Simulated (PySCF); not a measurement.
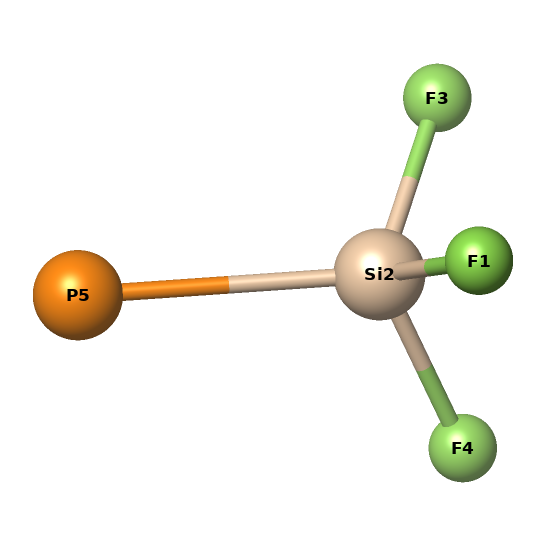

Charge 0, triplet. The geometry was computed by an optimisation with PBE0-D3(BJ)/def2-SVP. No frequency run is at hand to confirm it as a minimum. Level of theory: UKS CAM-B3LYP, IGLO-III on F P Si, non-relativistic (PySCF 2.14.0).

Give the isotropic hyperfine couplings (Fermi-contact term alone) of F1, Si2, F3, F4, P5.

```json
{"atom": "F1", "isotope": "19F", "a_iso (MHz)": "16.6"}
{"atom": "Si2", "isotope": "29Si", "a_iso (MHz)": "34.0"}
{"atom": "F3", "isotope": "19F", "a_iso (MHz)": "16.4"}
{"atom": "F4", "isotope": "19F", "a_iso (MHz)": "16.4"}
{"atom": "P5", "isotope": "31P", "a_iso (MHz)": "12.3"}
```

The spin state was imposed, and no run here compares it with a lower spin, which may lie lower.

The PySCF run behind this (5 atoms in its input) needed 38 s on one thread of Arm Neoverse V2, with a peak memory of 0.67 GiB. The host was shared with other jobs, which can slow a run.
